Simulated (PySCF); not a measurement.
# CO2: geometry relaxation

CO2, SMILES O=C=O, computed with PBE0-D3(BJ)/def2-SVP geometry optimisation, gas phase (PySCF 2.14.0).

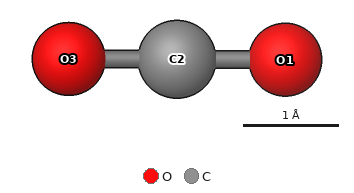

The input geometry (ball-and-stick view, seen on its broad side; atoms are numbered from 1 in the order of the input). Bond lengths as drawn: C–O 1.14 Å.

### Results in brief

- outcome: converged
- total energy: −188.244222 hartree
- dipole moment: 0.00 D
- point group: Dinfh
- hardware: 1 CPU thread, shared host
- wall time: 1 s
- peak memory: 0.26 GiB

### Input file
```
{"job": {"xc": "PBE0", "basis": "def2-SVP", "d3": "d3bj", "grid": 1, "kind": "geom"}, "charge": 0, "multiplicity": 1}
O     -1.134265     0.163741    -0.012148
C      0.007662     0.101776    -0.008368
O      1.149565     0.039813    -0.004591
```

The first line tells a small driver script what to run in PySCF; the rest is the geometry in Å.

Launch command:
```bash
OMP_NUM_THREADS=1 python <driver script> task.json out
```

### Log
```
step   0  E = -188.24312136  max force = 0.037766
step   1  E = -188.24422032  max force = 0.001420
step   2  E = -188.24422195  max force = 0.000092
optimisation converged
```

### Trajectory as extended XYZ (Å, eV, eV/Å), 3 frames, from step=0 to step=2
```
3
Properties=species:S:1:pos:R:3:forces:R:3 step=0 energy=-5122.35624
O    -1.1343    0.1637   -0.0121   -1.9393   0.1043  -0.0065
C     0.0077    0.1018   -0.0084   -0.0027   0.0002   0.0000
O     1.1496    0.0398   -0.0046    1.9420  -0.1044   0.0065
3
Properties=species:S:1:pos:R:3:forces:R:3 step=1 energy=-5122.38615
O    -1.1507    0.1643   -0.0122    0.0712  -0.0047   0.0002
C     0.0075    0.1020   -0.0083    0.0018  -0.0001   0.0000
O     1.1657    0.0397   -0.0045   -0.0730   0.0049  -0.0002
3
Properties=species:S:1:pos:R:3:forces:R:3 step=2 energy=-5122.38619
O    -1.1501    0.1637   -0.0122    0.0047  -0.0011   0.0000
C     0.0075    0.1020   -0.0083   -0.0022   0.0001   0.0000
O     1.1651    0.0403   -0.0045   -0.0026   0.0010   0.0000
```

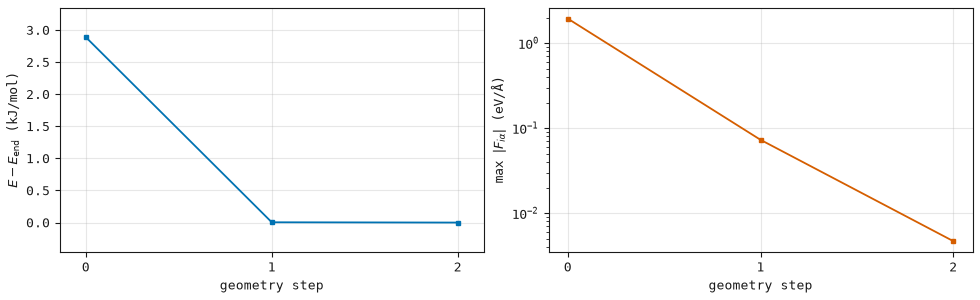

Progress of the relaxation, step by step (steps are counted from 0).

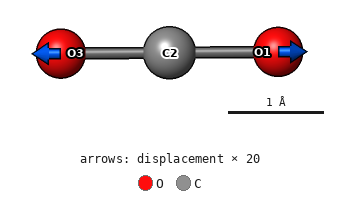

The starting structure with the displacements as blue arrows, magnified 20 times (ball-and-stick view, seen at a tilt). The two geometries are laid on each other by the best rigid fit. After 2 geometry steps the energy has fallen by 2.89 kJ/mol. The largest force component goes from 1.9 to 0.0047 eV/Å. The largest moves after the best rigid fit, 0.016 Å, are those of O1 and O3. C stays in place. Among the contacts that change: C2–O3 1.144 → 1.159 Å. (Atoms are counted from 1 in the order of the input.)

Hardware: one thread of Intel Xeon Platinum 8581C. The machine was shared with other jobs.
